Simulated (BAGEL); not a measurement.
# C3HOP (SMILES C#CP=C=O): RI-MP2/def2-SVPD (density fitting with qzvpp-jkfit)

What is the energy change on altering one bond length of C3HOP at RI-MP2/def2-SVPD (density fitting with qzvpp-jkfit)? 

The results are computed with BAGEL 1.2.2.

1 further run of the same task is left out (set aside as unsound or not needed). Runs told in other sessions of the task aren't counted.

### 1 The structure to begin with

The species is C3HOP (6 atoms), meant as a singlet with charge 0. As SMILES, `C#CP=C=O`. The coordinates come from a GFN2-xTB relaxation.

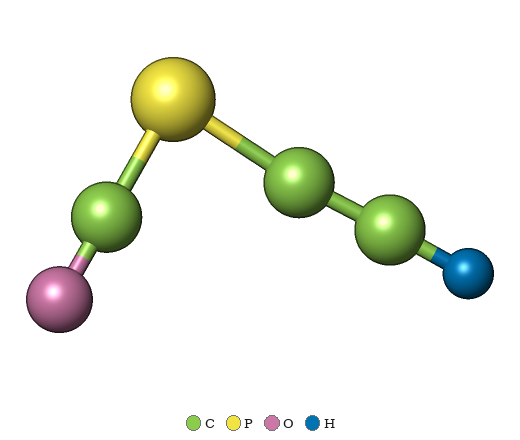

The structure, seen from a chosen angle (carbon green, phosphorus yellow, oxygen pink, hydrogen blue).

### 2 A single-point energy at RI-MP2/def2-SVPD (density fitting with qzvpp-jkfit)

calc.json reads:

```json
{ "bagel" : [

{
  "title" : "molecule",
  "basis" : "def2-svpd.json",
  "df_basis" : "qzvpp-jkfit",
  "angstrom" : "true",
  "geometry" : [
    { "atom" : "C", "xyz" : [       1.431860,       0.801030,       0.347270 ] },
    { "atom" : "C", "xyz" : [       0.298480,       0.434740,       0.515240 ] },
    { "atom" : "P", "xyz" : [      -1.363710,      -0.002260,       0.921630 ] },
    { "atom" : "C", "xyz" : [      -1.385090,      -0.865230,      -0.485860 ] },
    { "atom" : "O", "xyz" : [      -1.404480,      -1.472270,      -1.473890 ] },
    { "atom" : "H", "xyz" : [       2.422940,       1.103990,       0.175620 ] }
  ]
},

{ "title" : "hf" },

{ "title" : "mp2", "ncore" : 9 }

]}
```

The basis set def2-SVPD is read from a file made from the Basis Set Exchange's data (not shown).

On the command line:

```sh
$ BAGEL_NUM_THREADS=1 BAGEL calc.json > calc.out
```

The program printed:

```text
* using 1 threads per process

  ===============================================================
  ===============================================================

  *** Geometry ***

  { "atom" : "C", "xyz" : [      2.705823,      1.513727,      0.656245 ] },
  { "atom" : "C", "xyz" : [      0.564045,      0.821540,      0.973662 ] },
  { "atom" : "P", "xyz" : [     -2.577038,     -0.004271,      1.741628 ] },
  { "atom" : "C", "xyz" : [     -2.617441,     -1.635048,     -0.918142 ] },
  { "atom" : "O", "xyz" : [     -2.654083,     -2.782187,     -2.785248 ] },
  { "atom" : "H", "xyz" : [      4.578693,      2.086239,      0.331874 ] },

  Number of auxiliary basis functions:      448

  Since a DF basis is specified, we compute 2- and 3-index integrals:
    o Being stored without compression. Storage requirement is 0.047 GB

  Number of basis functions:      115
  Number of electrons      :       42

    * METHOD: MOLECULE                             0.23

  *** RHF ***

  === Nuclear Repulsion ===
   168.0429462861

      * DIIS with orbital gradients will be used.

  === RHF iteration (def2-svpd.json) ===
      0       -529.14560210          0.01952849           0.09
      1       -529.22246592          0.01914120           0.09
      2       -529.42913168          0.00225992           0.10
      3       -529.43322154          0.00098108           0.10
      4       -529.43405963          0.00020492           0.09
      5       -529.43412943          0.00011030           0.09
      6       -529.43414360          0.00006003           0.09
      7       -529.43415132          0.00001999           0.09
      8       -529.43415227          0.00001048           0.10
      9       -529.43415245          0.00000392           0.09
     10       -529.43415248          0.00000130           0.09
     11       -529.43415248          0.00000067           0.09
     12       -529.43415248          0.00000034           0.10
     13       -529.43415248          0.00000015           0.09
     14       -529.43415248          0.00000007           0.09
     15       -529.43415248          0.00000004           0.11
     16       -529.43415248          0.00000002           0.10
     17       -529.43415248          0.00000001           0.10
    * SCF iteration converged.

    * Permanent dipole moment:
           (   -0.205664,    -0.192197,    -0.177578) a.u.

    * METHOD: HF                                   1.90

  *** RHF ***

  === Nuclear Repulsion ===
   168.0429462861

      * DIIS with orbital gradients will be used.

  === RHF iteration (def2-svpd.json) ===
      0       -529.43415248          0.00000001           0.09
    * SCF iteration converged.

    * Permanent dipole moment:
           (   -0.205663,    -0.192196,    -0.177578) a.u.

  === DF-MP2 calculation ===

    * freezing 9 orbitals
    * 3-index integral transformation done
    * assembly done

      MP2 correlation energy:   -0.6920288454      0.07

      MP2 total energy:       -530.1261813291

    * METHOD: MP2                                  0.27

  ===============================================================
```

Run time: 2.6 s. Hardware: 1 thread of Arm Neoverse V2, shared host; peak memory 0.15 GiB.

### 3 The distorted shape, same level

input.json reads:

```json
{ "bagel" : [

{
  "title" : "molecule",
  "basis" : "def2-svpd.json",
  "df_basis" : "qzvpp-jkfit",
  "angstrom" : "true",
  "geometry" : [
    { "atom" : "C", "xyz" : [    1.437677,    0.983138,    0.643673 ] },
    { "atom" : "C", "xyz" : [    0.304297,    0.616848,    0.811643 ] },
    { "atom" : "P", "xyz" : [   -1.357893,    0.179848,    1.218033 ] },
    { "atom" : "C", "xyz" : [   -1.379273,   -0.683122,   -0.189457 ] },
    { "atom" : "O", "xyz" : [   -1.404480,   -1.472270,   -1.473890 ] },
    { "atom" : "H", "xyz" : [    2.428757,    1.286098,    0.472023 ] }
  ]
},
{ "title" : "hf" },
{ "title" : "mp2", "ncore" : 9 }

]}
```

The basis set def2-SVPD is read from a file made from the Basis Set Exchange's data (not shown).

On the command line:

```sh
$ BAGEL_NUM_THREADS=1 BAGEL input.json > input.out
```

The program printed:

```text
* using 1 threads per process

  ===============================================================
  ===============================================================

  *** Geometry ***

  { "atom" : "C", "xyz" : [      2.716816,      1.857862,      1.216366 ] },
  { "atom" : "C", "xyz" : [      0.575038,      1.165674,      1.533783 ] },
  { "atom" : "P", "xyz" : [     -2.566046,      0.339863,      2.301749 ] },
  { "atom" : "C", "xyz" : [     -2.606448,     -1.290913,     -0.358022 ] },
  { "atom" : "O", "xyz" : [     -2.654083,     -2.782187,     -2.785248 ] },
  { "atom" : "H", "xyz" : [      4.589686,      2.430373,      0.891994 ] },

  Number of auxiliary basis functions:      448

  Since a DF basis is specified, we compute 2- and 3-index integrals:
    o Being stored without compression. Storage requirement is 0.047 GB

  Number of basis functions:      115
  Number of electrons      :       42

    * METHOD: MOLECULE                             0.22

  *** RHF ***

  === Nuclear Repulsion ===
   159.4496601687

      * DIIS with orbital gradients will be used.

  === RHF iteration (def2-svpd.json) ===
      0       -528.83979013          0.02370918           0.09
      1       -527.97884221          0.04708962           0.09
      2       -529.26630209          0.00369275           0.09
      3       -529.27857418          0.00161229           0.10
      4       -529.28182736          0.00063115           0.09
      5       -529.28254085          0.00034451           0.09
      6       -529.28278588          0.00016746           0.10
      7       -529.28286806          0.00008444           0.10
      8       -529.28287871          0.00005056           0.09
      9       -529.28288121          0.00001349           0.09
     10       -529.28288160          0.00000817           0.09
     11       -529.28288171          0.00000511           0.09
     12       -529.28288177          0.00000297           0.09
     13       -529.28288179          0.00000170           0.09
     14       -529.28288180          0.00000117           0.09
     15       -529.28288180          0.00000057           0.09
     16       -529.28288180          0.00000025           0.09
     17       -529.28288180          0.00000018           0.10
     18       -529.28288180          0.00000009           0.09
     19       -529.28288180          0.00000006           0.09
     20       -529.28288180          0.00000004           0.09
     21       -529.28288180          0.00000003           0.09
     22       -529.28288180          0.00000001           0.09
     23       -529.28288180          0.00000001           0.09
    * SCF iteration converged.

    * Permanent dipole moment:
           (   -0.526977,    -1.025787,    -1.333472) a.u.

    * METHOD: HF                                   2.41

  *** RHF ***

  === Nuclear Repulsion ===
   159.4496601687

      * DIIS with orbital gradients will be used.

  === RHF iteration (def2-svpd.json) ===
      0       -529.28288180          0.00000001           0.09
    * SCF iteration converged.

    * Permanent dipole moment:
           (   -0.526977,    -1.025788,    -1.333473) a.u.

  === DF-MP2 calculation ===

    * freezing 9 orbitals
    * 3-index integral transformation done
    * assembly done

      MP2 correlation energy:   -0.7333478434      0.07

      MP2 total energy:       -530.0162296413

    * METHOD: MP2                                  0.27

  ===============================================================
```

It took 3.3 s on 1 thread of Arm Neoverse V2, shared host; peak memory 0.15 GiB.

### 4 Summary of results

At RI-MP2/def2-SVPD (density fitting with qzvpp-jkfit), 9 core orbitals frozen:

| quantity | value |
| --- | --- |
| first shape: total energy | -530.12618 Eh |
| first shape: correlation energy (9 core orbitals frozen) | -692.0 mEh |
| distorted shape: total energy | -530.01623 Eh |
| distorted shape: correlation energy (9 core orbitals frozen) | -733.3 mEh |
| energy change with the C4–O5 bond stretched from 1.160 to 1.508 Å | 2.992 eV |

With the C4–O5 bond stretched from 1.160 to 1.508 Å the energy rises by 2.99 eV (289 kJ/mol). The first shape isn't relaxed at this level, so the change isn't measured from a minimum.
